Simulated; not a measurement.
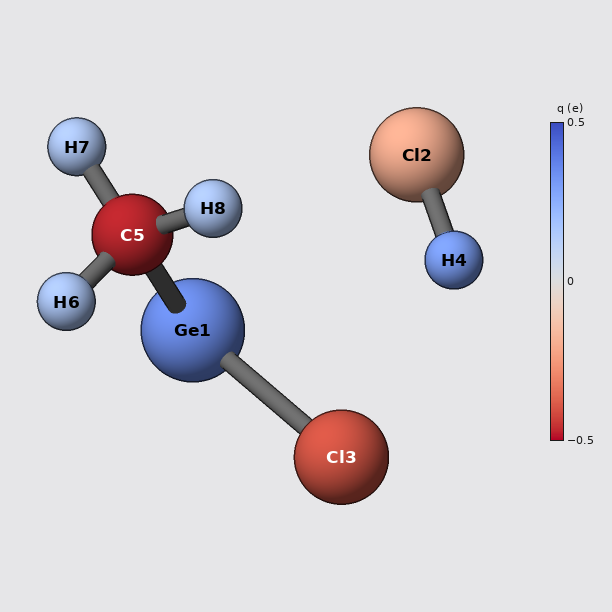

Atoms are coloured by their Mulliken charges. Computed geometry: PBE0-D4/def2-TZVP optimisation. Method: RKS PBE0-D4/def2-TZVP.

**Which atom carries the highest charge (most positive or least negative)?**

Ge1 (0.33 e).

**And the lowest?**

C5 (−0.47 e).

List the Mulliken charges.

| atom | value (e) |
| --- | --- |
| Ge1 | 0.33 |
| Cl2 | −0.19 |
| Cl3 | −0.39 |
| H4 | 0.29 |
| C5 | −0.47 |
| H6 | 0.15 |
| H7 | 0.14 |
| H8 | 0.14 |

Mulliken values depend strongly on the basis set and can even reverse the polarity of a bond.

Time and hardware: a run of the PBE0-D4/def2-TZVP calculation behind this (8 atoms in its input) took 89 s of wall time on 4 threads of Arm Neoverse V1. The host was shared, and the program was a development build.
